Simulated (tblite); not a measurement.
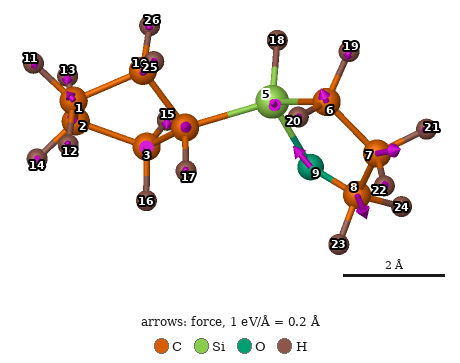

Starting geometry of C8H16OSi with the computed forces as purple arrows. A ball-and-stick model, seen from a free direction.

Method: tblite 0.8.0, GFN2-xTB geometry optimisation, gas phase. 

**Is this structure relaxed? If not, where do the atoms go?**

It isn't relaxed: the largest force vector, on a C atom, is 3.92 eV/Å. The final displacements have little in common with the starting forces (cosine between the two patterns 0.11). After 105 geometry steps the energy has fallen by 0.791 eV. The largest move after the best rigid fit is that of an H atom, 0.90 Å. By element the largest moves are H 0.90 Å, O 0.33 Å, C 0.32 Å, Si 0.28 Å. Near-neighbour distances that change, for instance: C–C 1.452 → 1.529 Å, O–Si 1.710 → 1.638 Å, C–O 1.356 → 1.408 Å, C–Si 1.862 → 1.903 Å. Bond angles that change, for instance: C–C–C 113.7° → 107.1°, C–C–H 106.6° → 113.1°, C–Si–C 113.1° → 118.2°. Among other motions, torsion angles change about C–C by about 25°, C–Si by about 25°, C–C by about 20°.

Cost: the GFN2-xTB geometry optimisation behind this (26 atoms in its input) took 1.2 s on one thread of Arm Neoverse V1, with a peak memory of 0.18 GiB. The host was shared with other jobs.
